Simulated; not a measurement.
# Relaxation around K on the B site in BN

K on the B site in BN, a crystal with space group P6₃mc: charge state +1, in a supercell of 128 atoms whose total spin moment was set to 3 μB. The atoms were relaxed with r²SCAN.

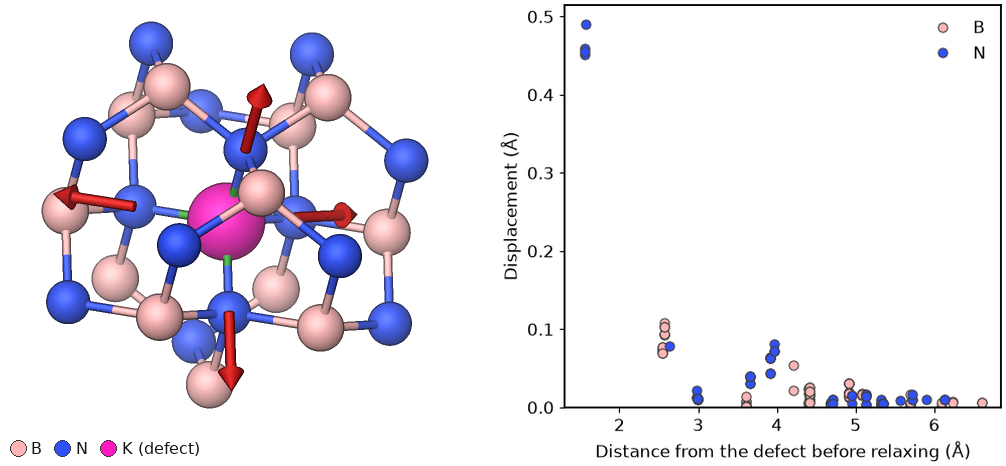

Left: the surroundings of the defect before relaxing, with arrows 3 times as long as the displacements. Right: how far each other atom moves.

The nearest neighbours of the K atom are four N. Their distance from it grows from 1.56 to 2.03 Å on average. The largest displacement of another atom is 0.49 Å; beyond 4.9 Å, half the shortest distance between a defect and its periodic image, no atom moves by more than 0.04 Å.

The run (relaxation of atoms, r2SCAN, spin-polarised, KB63N64, 128 atoms, charge +1, k-mesh 1×1×1, cutoff 500 eV) took 13 min on 4 threads of Arm Neoverse V1, shared host.
